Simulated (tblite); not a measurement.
# Geometry relaxation of C₅H₁₂OSi₂ (part 1 of 4)

- system: C₅H₁₂OSi₂
- method: GFN2-xTB geometry optimisation, gas phase (tblite 0.8.0)

It belongs to a series of runs on one base structure; here: constitutional isomer.

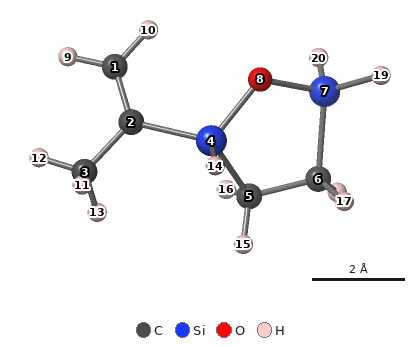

The structure as given in the input (ball-and-stick view, seen at a tilt; atoms are numbered from 1 in the order of the input). Bond lengths as drawn: C–C 1.36 to 1.56 Å, C–H 1.08 to 1.10 Å, C–Si 1.86 to 1.94 Å, H–Si 1.47 to 1.49 Å and O–Si 1.71 Å.

## Input
```
{"job": {"kind": "relax", "xc": "GFN2-xTB", "basis": "xTB"}, "charge": 0, "multiplicity": 1}
C      2.101600    -0.745400     1.395600
C      1.714500     0.171000     0.468600
C      2.713400     0.769900    -0.480100
Si    -0.040600     0.768600     0.304000
C     -0.880100     0.011100    -1.278500
C     -2.377400    -0.257800    -0.947100
Si    -2.482800    -0.687500     0.935700
O     -1.077800     0.114600     1.502900
H      3.129400    -1.077300     1.480300
H      1.384700    -1.182500     2.104800
H      2.752200     1.859200    -0.361400
H      3.712100     0.379200    -0.324700
H      2.423900     0.552100    -1.510400
H     -0.144200     2.238000     0.300100
H     -0.774900     0.697100    -2.137400
H     -0.372400    -0.929900    -1.500100
H     -2.959000     0.657600    -1.101500
H     -2.791200    -1.060900    -1.565000
H     -3.706700    -0.116700     1.559400
H     -2.329700    -2.149700     1.151600
```

The first line tells a small driver script what to run in tblite; the rest is the geometry in Å.

Launch command:
```bash
OMP_NUM_THREADS=1 python <driver script> task.json out
```

## Log
```
step      E/eV     max force
  0    -663.79880    2.101
  1    -663.92553    1.336
  2    -663.99376    0.504
  3    -664.01957    0.439
  4    -664.03732    0.221
  5    -664.04302    0.197
  6    -664.05105    0.210
  7    -664.05946    0.315
  8    -664.06779    0.307
  9    -664.07325    0.185
 10    -664.07696    0.123
 11    -664.07999    0.128
 12    -664.08266    0.139
 13    -664.08431    0.100
 14    -664.08513    0.051
 15    -664.08564    0.053
 16    -664.08613    0.055
 17    -664.08658    0.053
 18    -664.08694    0.043
 19    -664.08725    0.044
 20    -664.08757    0.041
 21    -664.08792    0.044
 22    -664.08824    0.053
 23    -664.08853    0.052
 24    -664.08879    0.045
 25    -664.08903    0.039
 26    -664.08923    0.036
 27    -664.08938    0.030
 28    -664.08951    0.028
 29    -664.08965    0.033
 30    -664.08981    0.033
 31    -664.08996    0.028
 32    -664.09011    0.038
 33    -664.09025    0.039
 34    -664.09037    0.030
 35    -664.09049    0.025
 36    -664.09062    0.024
 37    -664.09073    0.024
 38    -664.09082    0.019
 39    -664.09090    0.021
 40    -664.09098    0.022
 41    -664.09107    0.024
 42    -664.09119    0.027
 43    -664.09129    0.022
 44    -664.09137    0.022
 45    -664.09145    0.023
 46    -664.09153    0.024
 47    -664.09162    0.026
 48    -664.09168    0.016
 49    -664.09171    0.011
 50    -664.09173    0.009
```

## Trajectory as extended XYZ (Å, eV, eV/Å), 41 of the 51 frames kept, from step=0 to step=50
```
20
Properties=species:S:1:pos:R:3:forces:R:3 step=0 energy=-663.79880
C     2.1016   -0.7454    1.3956   -0.8030   0.8770  -0.7450
C     1.7145    0.1710    0.4686    0.9870  -1.2350   1.3840
C     2.7134    0.7699   -0.4801   -0.1710   0.1350  -0.0520
Si   -0.0406    0.7686    0.3040   -1.4300  -0.5900   0.3560
C    -0.8801    0.0111   -1.2785   -0.2860   0.5140   0.4450
C    -2.3774   -0.2578   -0.9471    0.5760  -0.0270   0.5630
Si   -2.4828   -0.6875    0.9357    0.9090   0.4940   0.1770
O    -1.0778    0.1146    1.5029   -0.5200  -0.1750  -1.6630
H     3.1294   -1.0773    1.4803   -0.1520   0.0420  -0.0330
H     1.3847   -1.1825    2.1048    0.4400   0.3310  -0.5170
H     2.7522    1.8592   -0.3614   -0.0980  -0.2420  -0.0440
H     3.7121    0.3792   -0.3247    0.1060  -0.1010   0.1070
H     2.4239    0.5521   -1.5104   -0.0290   0.0950   0.0860
H    -0.1442    2.2380    0.3001   -0.0560  -0.1460   0.1610
H    -0.7749    0.6971   -2.1374   -0.0880  -0.4970   0.2120
H    -0.3724   -0.9299   -1.5001   -0.1410   0.0950  -0.1840
H    -2.9590    0.6576   -1.1015    0.1120  -0.2230  -0.2060
H    -2.7912   -1.0609   -1.5650    0.0650   0.3200  -0.0320
H    -3.7067   -0.1167    1.5594    0.5500  -0.1300  -0.0860
H    -2.3297   -2.1497    1.1516    0.0280   0.4630   0.0730
20
Properties=species:S:1:pos:R:3:forces:R:3 step=1 energy=-663.92553
C     2.0901   -0.7329    1.3850    0.5080  -0.8750   0.8720
C     1.7286    0.1533    0.4883   -0.4300   0.8600  -0.6470
C     2.7109    0.7718   -0.4809   -0.0460  -0.1960   0.2040
Si   -0.0611    0.7602    0.3091   -0.3490  -0.3890   0.1490
C    -0.8842    0.0184   -1.2721   -0.0460   0.0970   0.2860
C    -2.3692   -0.2582   -0.9390    0.2080  -0.0100   0.3140
Si   -2.4698   -0.6804    0.9383    0.4150   0.2060   0.0480
O    -1.0852    0.1121    1.4792   -0.3980  -0.1190  -1.0590
H     3.1272   -1.0767    1.4798   -0.4070   0.1250  -0.0480
H     1.3910   -1.1777    2.0974    0.2460   0.2600  -0.3820
H     2.7508    1.8558   -0.3620   -0.1270  -0.1200   0.0110
H     3.7136    0.3778   -0.3232    0.0020  -0.0220   0.0460
H     2.4234    0.5534   -1.5092   -0.0860   0.0520   0.0740
H    -0.1450    2.2359    0.3024   -0.0700  -0.2300   0.1770
H    -0.7762    0.6900   -2.1343   -0.0940  -0.3330   0.1150
H    -0.3744   -0.9285   -1.5027   -0.2060   0.2550  -0.0950
H    -2.9574    0.6544   -1.1044    0.1400  -0.2430  -0.1330
H    -2.7903   -1.0564   -1.5654    0.1340   0.3400   0.0580
H    -3.6988   -0.1186    1.5581    0.5510  -0.1010  -0.0720
H    -2.3293   -2.1431    1.1526    0.0570   0.4440   0.0820
20
Properties=species:S:1:pos:R:3:forces:R:3 step=2 energy=-663.99376
C     2.0924   -0.7403    1.3932    0.3110   0.0820  -0.1520
C     1.7288    0.1580    0.4879   -0.4470   0.2310  -0.0230
C     2.7090    0.7697   -0.4781    0.0420  -0.1770   0.1290
Si   -0.0763    0.7501    0.3138    0.3610   0.0010  -0.1700
C    -0.8869    0.0235   -1.2647    0.0730  -0.1470   0.1060
C    -2.3620   -0.2586   -0.9303   -0.0620   0.0020   0.0800
Si   -2.4572   -0.6738    0.9402   -0.1580  -0.1170  -0.1360
O    -1.0949    0.1091    1.4515   -0.1670  -0.0280  -0.3090
H     3.1199   -1.0745    1.4789   -0.0680  -0.0040   0.0080
H     1.3978   -1.1714    2.0880   -0.1250  -0.0070   0.0330
H     2.7482    1.8523   -0.3621   -0.1140  -0.0510   0.0250
H     3.7144    0.3768   -0.3218   -0.0560  -0.0090   0.0430
H     2.4219    0.5549   -1.5075   -0.0880   0.0290   0.0750
H    -0.1464    2.2314    0.3062   -0.0970  -0.2890   0.1900
H    -0.7782    0.6814   -2.1311   -0.0970  -0.1750   0.0360
H    -0.3785   -0.9240   -1.5054   -0.1920   0.2550  -0.0330
H    -2.9545    0.6491   -1.1079    0.1310  -0.1900  -0.0620
H    -2.7878   -1.0489   -1.5648    0.1670   0.2810   0.0970
H    -3.6866   -0.1210    1.5564    0.4980  -0.0510  -0.0340
H    -2.3282   -2.1331    1.1544    0.0870   0.3650   0.0950
20
Properties=species:S:1:pos:R:3:forces:R:3 step=4 energy=-664.03732
C     2.0976   -0.7361    1.3890   -0.1310   0.1190  -0.0660
C     1.7161    0.1653    0.4909    0.1390  -0.0800   0.0440
C     2.7067    0.7631   -0.4717   -0.0630   0.0360   0.0040
Si   -0.0703    0.7453    0.3076    0.1000   0.0470  -0.1240
C    -0.8870    0.0222   -1.2561   -0.0300   0.0120  -0.0530
C    -2.3589   -0.2584   -0.9217    0.0170   0.0380  -0.0710
Si   -2.4585   -0.6761    0.9328   -0.0810  -0.0560  -0.1980
O    -1.1058    0.1074    1.4229    0.0990   0.0730   0.0640
H     3.1171   -1.0744    1.4784    0.0930  -0.0040  -0.0290
H     1.3978   -1.1672    2.0826   -0.0610  -0.0050   0.0240
H     2.7412    1.8468   -0.3609   -0.0680  -0.0300   0.0400
H     3.7128    0.3747   -0.3180   -0.0710  -0.0440   0.0710
H     2.4169    0.5569   -1.5022   -0.0670  -0.0190   0.0630
H    -0.1524    2.2150    0.3184   -0.0880  -0.1010   0.1670
H    -0.7846    0.6683   -2.1276   -0.0940  -0.0140  -0.0430
H    -0.3886   -0.9129   -1.5092   -0.0040  -0.1140  -0.0420
H    -2.9473    0.6390   -1.1129    0.0000   0.0760  -0.0190
H    -2.7788   -1.0331   -1.5612    0.0580  -0.0270  -0.0700
H    -3.6564   -0.1237    1.5551    0.1400   0.1000   0.1180
H    -2.3227   -2.1114    1.1607    0.1110  -0.0080   0.1200
20
Properties=species:S:1:pos:R:3:forces:R:3 step=5 energy=-664.04302
C     2.0968   -0.7342    1.3880   -0.0640   0.0120   0.0290
C     1.7158    0.1662    0.4911    0.1330  -0.0680   0.0140
C     2.7051    0.7625   -0.4704   -0.0230   0.0420  -0.0150
Si   -0.0671    0.7452    0.3042   -0.0100  -0.0150  -0.0490
C    -0.8875    0.0221   -1.2556   -0.0040  -0.0020  -0.0860
C    -2.3581   -0.2577   -0.9215    0.0090   0.0390  -0.1120
Si   -2.4603   -0.6776    0.9278    0.0540   0.0170  -0.1100
O    -1.1058    0.1085    1.4192    0.0750   0.0460   0.0300
H     3.1181   -1.0743    1.4778    0.0240   0.0230  -0.0340
H     1.3967   -1.1666    2.0821   -0.0410   0.0080   0.0060
H     2.7387    1.8453   -0.3599   -0.0560   0.0020   0.0430
H     3.7112    0.3735   -0.3160   -0.0720  -0.0370   0.0630
H     2.4147    0.5569   -1.5001   -0.0660  -0.0270   0.0380
H    -0.1550    2.2103    0.3236   -0.0820  -0.0260   0.1530
H    -0.7874    0.6658   -2.1278   -0.0840   0.0160  -0.0710
H    -0.3905   -0.9130   -1.5106    0.0050  -0.1250  -0.0350
H    -2.9461    0.6387   -1.1141   -0.0170   0.1060  -0.0170
H    -2.7762   -1.0309   -1.5619    0.0360  -0.0630  -0.0990
H    -3.6486   -0.1223    1.5570    0.0710   0.1230   0.1370
H    -2.3197   -2.1078    1.1640    0.1100  -0.0700   0.1150
20
Properties=species:S:1:pos:R:3:forces:R:3 step=6 energy=-664.05105
C     2.0954   -0.7322    1.3880    0.0440  -0.1090   0.1190
C     1.7174    0.1666    0.4913    0.0330  -0.0350  -0.0160
C     2.7030    0.7623   -0.4689    0.0240   0.0270  -0.0210
Si   -0.0631    0.7445    0.2988   -0.1090  -0.0910   0.0430
C    -0.8879    0.0214   -1.2571    0.0360  -0.0280  -0.1240
C    -2.3572   -0.2558   -0.9241   -0.0120   0.0240  -0.1410
Si   -2.4609   -0.6789    0.9192    0.1840   0.0830   0.0580
O    -1.1046    0.1107    1.4143    0.0250  -0.0050  -0.0280
H     3.1194   -1.0736    1.4762   -0.0600   0.0450  -0.0240
H     1.3941   -1.1655    2.0815   -0.0170   0.0180  -0.0090
H     2.7340    1.8436   -0.3576   -0.0350   0.0500   0.0400
H     3.7073    0.3712   -0.3120   -0.0420  -0.0220   0.0410
H     2.4102    0.5562   -1.4965   -0.0570  -0.0330  -0.0050
H    -0.1605    2.2036    0.3342   -0.0690   0.0680   0.1280
H    -0.7931    0.6628   -2.1299   -0.0510   0.0440  -0.1070
H    -0.3931   -0.9155   -1.5133    0.0030  -0.1010  -0.0280
H    -2.9447    0.6405   -1.1162   -0.0250   0.1130  -0.0230
H    -2.7717   -1.0291   -1.5650    0.0040  -0.0780  -0.1250
H    -3.6362   -0.1176    1.5628    0.0250   0.1270   0.1310
H    -2.3131   -2.1044    1.1712    0.1010  -0.0960   0.0930
20
Properties=species:S:1:pos:R:3:forces:R:3 step=8 energy=-664.06779
C     2.0939   -0.7317    1.3922    0.0910  -0.1350   0.0920
C     1.7205    0.1640    0.4926   -0.1660  -0.0010  -0.0150
C     2.6988    0.7630   -0.4662    0.0110  -0.0220   0.0160
Si   -0.0581    0.7385    0.2880   -0.1430  -0.0550   0.0770
C    -0.8864    0.0178   -1.2688    0.0360  -0.0230  -0.1180
C    -2.3566   -0.2506   -0.9385   -0.0400  -0.0480  -0.0320
Si   -2.4535   -0.6785    0.9044    0.1520   0.0620   0.2590
O    -1.1000    0.1149    1.4028   -0.0210  -0.0960  -0.0330
H     3.1201   -1.0700    1.4718   -0.0830   0.0190   0.0440
H     1.3866   -1.1625    2.0806    0.0230  -0.0040   0.0080
H     2.7212    1.8430   -0.3497    0.0150   0.0660   0.0140
H     3.6968    0.3647   -0.3006    0.0490   0.0260  -0.0310
H     2.3964    0.5527   -1.4890   -0.0020  -0.0140  -0.0530
H    -0.1778    2.1919    0.3671   -0.0300   0.1170   0.0590
H    -0.8088    0.6586   -2.1422    0.0640   0.0380  -0.1410
H    -0.3993   -0.9270   -1.5216   -0.0060   0.0010  -0.0440
H    -2.9425    0.6509   -1.1229    0.0070   0.0140  -0.0470
H    -2.7614   -1.0289   -1.5802   -0.0630  -0.0130  -0.1170
H    -3.6041   -0.0991    1.5838    0.0440   0.0730   0.0490
H    -2.2911   -2.1008    1.1933    0.0640  -0.0040   0.0130
20
Properties=species:S:1:pos:R:3:forces:R:3 step=9 energy=-664.07325
C     2.0939   -0.7333    1.3946    0.0180  -0.0540   0.0130
C     1.7190    0.1617    0.4936   -0.1490  -0.0060  -0.0010
C     2.6971    0.7631   -0.4650   -0.0240  -0.0310   0.0300
Si   -0.0593    0.7357    0.2853   -0.0920   0.0240   0.0160
C    -0.8852    0.0161   -1.2760   -0.0040   0.0030  -0.0690
C    -2.3572   -0.2498   -0.9446   -0.0300  -0.0680   0.0400
Si   -2.4482   -0.6774    0.9044    0.0380   0.0050   0.1810
O    -1.0980    0.1146    1.3993    0.0120  -0.0930   0.0240
H     3.1193   -1.0685    1.4713   -0.0360  -0.0080   0.0680
H     1.3842   -1.1618    2.0808    0.0280  -0.0270   0.0300
H     2.7169    1.8442   -0.3465    0.0240   0.0180   0.0000
H     3.6941    0.3629   -0.2971    0.0500   0.0470  -0.0520
H     2.3915    0.5510   -1.4874    0.0270   0.0040  -0.0300
H    -0.1847    2.1903    0.3804   -0.0160   0.0700   0.0330
H    -0.8130    0.6583   -2.1500    0.0960   0.0060  -0.1160
H    -0.4013   -0.9318   -1.5256   -0.0050   0.0390  -0.0570
H    -2.9417    0.6553   -1.1263    0.0290  -0.0520  -0.0450
H    -2.7592   -1.0297   -1.5886   -0.0750   0.0350  -0.0750
H    -3.5919   -0.0904    1.5927    0.0600   0.0480   0.0200
H    -2.2816   -2.1000    1.2017    0.0480   0.0410  -0.0100
20
Properties=species:S:1:pos:R:3:forces:R:3 step=10 energy=-664.07696
C     2.0938   -0.7350    1.3961   -0.0540   0.0190  -0.0450
C     1.7159    0.1597    0.4944   -0.0780  -0.0160   0.0080
C     2.6956    0.7629   -0.4640   -0.0440  -0.0250   0.0280
Si   -0.0620    0.7348    0.2841   -0.0370   0.0740  -0.0410
C    -0.8848    0.0154   -1.2818   -0.0390   0.0250  -0.0190
C    -2.3582   -0.2507   -0.9475   -0.0080  -0.0640   0.0680
Si   -2.4444   -0.6767    0.9079   -0.0500  -0.0360   0.0500
O    -1.0961    0.1126    1.3986    0.0540  -0.0660   0.0670
H     3.1184   -1.0678    1.4724    0.0020  -0.0220   0.0720
H     1.3834   -1.1620    2.0817    0.0230  -0.0440   0.0450
H     2.7151    1.8453   -0.3446    0.0200  -0.0320  -0.0070
H     3.6935    0.3628   -0.2961    0.0220   0.0560  -0.0540
H     2.3892    0.5501   -1.4871    0.0410   0.0180   0.0020
H    -0.1890    2.1912    0.3886   -0.0110   0.0230   0.0180
H    -0.8134    0.6584   -2.1570    0.0950  -0.0290  -0.0730
H    -0.4023   -0.9341   -1.5291   -0.0010   0.0590  -0.0620
H    -2.9408    0.6571   -1.1290    0.0380  -0.0920  -0.0300
H    -2.7597   -1.0298   -1.5952   -0.0700   0.0630  -0.0270
H    -3.5843   -0.0843    1.5985    0.0580   0.0390   0.0140
H    -2.2752   -2.0993    1.2062    0.0380   0.0510  -0.0140
20
Properties=species:S:1:pos:R:3:forces:R:3 step=11 energy=-664.07999
C     2.0928   -0.7364    1.3968   -0.0940   0.0570  -0.0650
C     1.7119    0.1580    0.4949   -0.0010  -0.0200   0.0070
C     2.6938    0.7622   -0.4627   -0.0430  -0.0120   0.0140
Si   -0.0654    0.7355    0.2828    0.0050   0.0830  -0.0670
C    -0.8852    0.0154   -1.2866   -0.0510   0.0340   0.0190
C    -2.3591   -0.2528   -0.9484    0.0150  -0.0420   0.0540
Si   -2.4421   -0.6765    0.9121   -0.0820  -0.0450  -0.0640
O    -1.0937    0.1096    1.3995    0.0790  -0.0390   0.0740
H     3.1174   -1.0677    1.4747    0.0110  -0.0190   0.0610
H     1.3835   -1.1631    2.0833    0.0140  -0.0510   0.0480
H     2.7143    1.8456   -0.3434    0.0080  -0.0620  -0.0070
H     3.6936    0.3640   -0.2967   -0.0100   0.0520  -0.0430
H     2.3886    0.5498   -1.4871    0.0420   0.0240   0.0240
H    -0.1923    2.1928    0.3947   -0.0110  -0.0080   0.0080
H    -0.8114    0.6581   -2.1638    0.0700  -0.0550  -0.0240
H    -0.4029   -0.9346   -1.5329    0.0040   0.0640  -0.0560
H    -2.9395    0.6566   -1.1317    0.0300  -0.0990  -0.0080
H    -2.7618   -1.0287   -1.6006   -0.0580   0.0650   0.0150
H    -3.5780   -0.0789    1.6030    0.0430   0.0370   0.0180
H    -2.2698   -2.0981    1.2091    0.0290   0.0350  -0.0090
20
Properties=species:S:1:pos:R:3:forces:R:3 step=12 energy=-664.08266
C     2.0908   -0.7374    1.3968   -0.0910   0.0530  -0.0450
C     1.7078    0.1566    0.4951    0.0510  -0.0150  -0.0030
C     2.6914    0.7612   -0.4612   -0.0220   0.0020  -0.0060
Si   -0.0687    0.7371    0.2806    0.0320   0.0570  -0.0540
C    -0.8864    0.0159   -1.2907   -0.0350   0.0290   0.0370
C    -2.3596   -0.2555   -0.9484    0.0290  -0.0120   0.0140
Si   -2.4408   -0.6770    0.9150   -0.0570  -0.0240  -0.1240
O    -1.0901    0.1059    1.4008    0.0760  -0.0220   0.0420
H     3.1161   -1.0677    1.4780   -0.0080  -0.0030   0.0400
H     1.3838   -1.1650    2.0855    0.0020  -0.0460   0.0400
H     2.7136    1.8447   -0.3424   -0.0080  -0.0610  -0.0020
H     3.6934    0.3661   -0.2980   -0.0310   0.0350  -0.0230
H     2.3886    0.5499   -1.4865    0.0310   0.0220   0.0250
H    -0.1957    2.1941    0.4009   -0.0120  -0.0190  -0.0030
H    -0.8085    0.6566   -2.1706    0.0300  -0.0620   0.0180
H    -0.4036   -0.9337   -1.5377    0.0130   0.0560  -0.0390
H    -2.9376    0.6541   -1.1343    0.0050  -0.0720   0.0180
H    -2.7648   -1.0264   -1.6055   -0.0450   0.0400   0.0450
H    -3.5709   -0.0729    1.6078    0.0230   0.0370   0.0220
H    -2.2639   -2.0962    1.2119    0.0190   0.0040  -0.0030
20
Properties=species:S:1:pos:R:3:forces:R:3 step=14 energy=-664.08513
C     2.0863   -0.7376    1.3966   -0.0220  -0.0070   0.0240
C     1.7048    0.1555    0.4945    0.0230  -0.0020  -0.0140
C     2.6886    0.7600   -0.4599    0.0120   0.0050  -0.0180
Si   -0.0704    0.7397    0.2766    0.0270  -0.0100   0.0120
C    -0.8882    0.0171   -1.2934    0.0180   0.0010   0.0140
C    -2.3588   -0.2580   -0.9487    0.0130   0.0170  -0.0310
Si   -2.4402   -0.6775    0.9126    0.0260   0.0160  -0.0390
O    -1.0844    0.1010    1.4010    0.0260  -0.0270  -0.0330
H     3.1132   -1.0672    1.4826   -0.0440   0.0190   0.0140
H     1.3839   -1.1683    2.0887   -0.0170  -0.0200   0.0100
H     2.7116    1.8417   -0.3409   -0.0200   0.0030   0.0090
H     3.6916    0.3692   -0.2995   -0.0050   0.0000   0.0010
H     2.3890    0.5509   -1.4851    0.0030   0.0080  -0.0180
H    -0.2004    2.1941    0.4081   -0.0110   0.0030  -0.0180
H    -0.8055    0.6520   -2.1766   -0.0120  -0.0160   0.0220
H    -0.4041   -0.9303   -1.5441    0.0290   0.0190  -0.0040
H    -2.9359    0.6494   -1.1362   -0.0350   0.0070   0.0340
H    -2.7690   -1.0224   -1.6086   -0.0280  -0.0220   0.0370
H    -3.5608   -0.0650    1.6140    0.0150   0.0240   0.0040
H    -2.2566   -2.0936    1.2154    0.0010  -0.0170  -0.0080
20
Properties=species:S:1:pos:R:3:forces:R:3 step=15 energy=-664.08564
C     2.0847   -0.7375    1.3970   -0.0020  -0.0180   0.0320
C     1.7051    0.1553    0.4941   -0.0040  -0.0020  -0.0100
C     2.6883    0.7599   -0.4600    0.0130   0.0010  -0.0120
Si   -0.0696    0.7401    0.2759    0.0150  -0.0190   0.0210
C    -0.8881    0.0174   -1.2933    0.0250  -0.0050  -0.0010
C    -2.3582   -0.2580   -0.9495   -0.0020   0.0150  -0.0210
Si   -2.4397   -0.6773    0.9105    0.0350   0.0120   0.0120
O    -1.0826    0.0995    1.4001    0.0120  -0.0310  -0.0410
H     3.1117   -1.0667    1.4838   -0.0370   0.0160   0.0120
H     1.3834   -1.1695    2.0896   -0.0230  -0.0090   0.0010
H     2.7106    1.8410   -0.3404   -0.0190   0.0210   0.0090
H     3.6910    0.3697   -0.2997    0.0130  -0.0070   0.0030
H     2.3892    0.5513   -1.4851   -0.0010   0.0040  -0.0280
H    -0.2016    2.1938    0.4091   -0.0090   0.0090  -0.0200
H    -0.8054    0.6505   -2.1769   -0.0130   0.0090   0.0060
H    -0.4035   -0.9291   -1.5454    0.0310   0.0030   0.0050
H    -2.9364    0.6485   -1.1357   -0.0350   0.0230   0.0270
H    -2.7704   -1.0221   -1.6080   -0.0210  -0.0310   0.0240
H    -3.5583   -0.0629    1.6152    0.0240   0.0150  -0.0070
H    -2.2552   -2.0934    1.2159   -0.0040  -0.0070  -0.0130
```

The GFN2-xTB geometry optimisation behind this (20 atoms in its input) needed 0.38 s of wall time on one thread of Arm Neoverse V2, with a peak memory of 0.18 GiB. The host was shared, so the time is rough.
